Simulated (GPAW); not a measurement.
# Charge redistribution in ZrRu

ZrRu in the cubic space group Pm3̄m; a = 3.266 Å. The map shows the electron density less that of free, spherical, neutral atoms set at the same places, in a plane through a Ru atom and its nearest Zr neighbour. It comes from a PBE density from GPAW (a 450 eV cutoff and 7 × 7 × 7 k-points). The geometry is the one relaxed with PBE. Orange marks more electrons than in the free atoms, purple fewer; grey discs hide the 0.65 Å about each nucleus in or near the plane. Values under −0.16 e/Å³, found near nuclei, share the last colour.

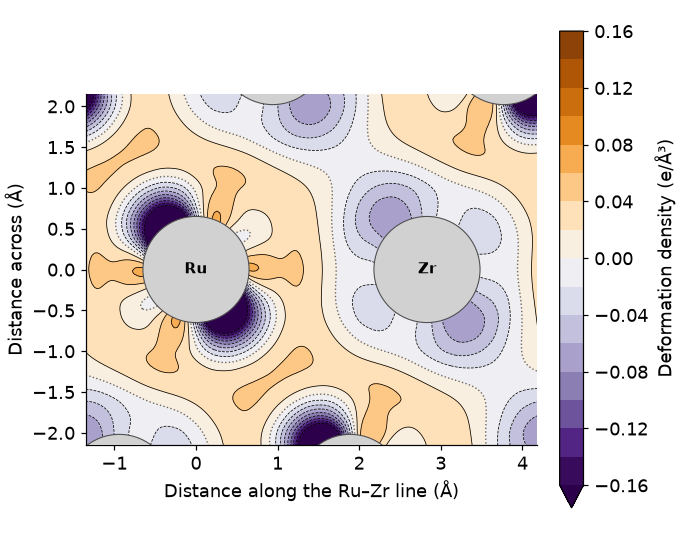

Ru and Zr are 2.83 Å apart. Halfway between them the deformation density is 0.036 e/Å³. Counted over the region closer to an atom than to any other, the charges are Ru −0.11 e and Zr +0.11 e (positive where electrons were lost). In the whole cell, more than half an ångström from the nuclei, the deformation density runs from −0.560 to 0.137 e/Å³. The run says nothing on whether this crystal structure is the stable one.

Unless a measurement is named, the values are calculated.

Cost of the run (GPAW, SCF and density, PBE, ZrRu, 2 atoms, k-mesh 7×7×7, cutoff 450 eV): 5 s of wall time on 4 MPI ranks of Arm Neoverse V2, shared host.
